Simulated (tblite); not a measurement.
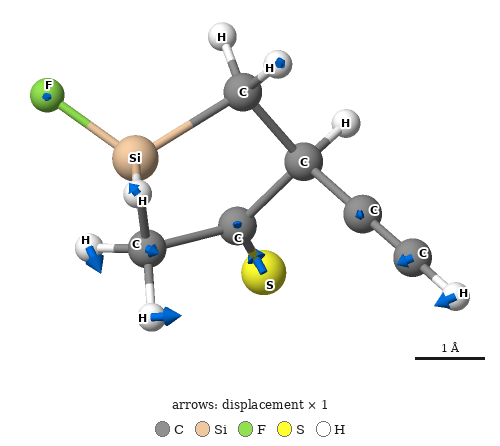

A relaxation of C6H7FSSi. The starting structure is drawn; blue arrows show the displacements, at their true length. The two geometries are superimposed by the best rigid fit.

The picture is a ball-and-stick view, seen from a free direction.

All numbers below come from GFN2-xTB geometry optimisation, gas phase in tblite 0.8.0. 

Q: What happened in the run?

A: Over 87 geometry steps the energy falls by 6.55 kcal/mol. The largest move after the best rigid fit is that of the S atom, 0.48 Å. By element the largest moves are S 0.48 Å, H 0.47 Å, C 0.26 Å, F 0.10 Å, Si 0.05 Å. Among the contacts that change: C–S 1.686 → 1.619 Å, C–C 1.525 → 1.490 Å, C–Si 1.875 → 1.907 Å, H–Si 1.478 → 1.449 Å. Bond angles that change, for instance: F–Si–H 113.3° → 105.7°, C–Si–H 113.8° → 119.0°, Si–C–H 111.8° → 116.5°.

Run time: the GFN2-xTB geometry optimisation behind this (16 atoms in its input) needed 1.2 s of wall time on one thread of Arm Neoverse N1, with a peak memory of 0.18 GiB. The host was shared with other jobs.
